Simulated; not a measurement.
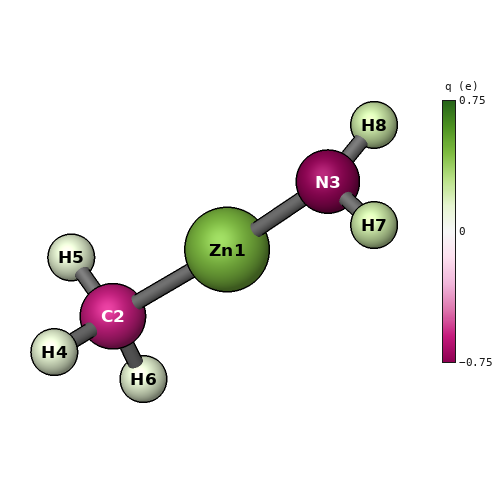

Atoms are coloured by their Mulliken charges. Computed geometry: PBE0-D4/def2-TZVP optimisation. Method: RKS PBE0-D4/def2-TZVP.

Give the Mulliken charges atom by atom.

```tsv
atom	value (e)
Zn1	0.46
C2	−0.59
N3	−0.73
H4	0.14
H5	0.14
H6	0.14
H7	0.23
H8	0.23
```

Mulliken values depend strongly on the basis set and can even reverse the polarity of a bond.

Cost: a run of the PBE0-D4/def2-TZVP vibrational analysis behind this (8 atoms in its input) took 59 s of wall time on 4 threads of Arm Neoverse V2. The host was shared, and the program was a development build.
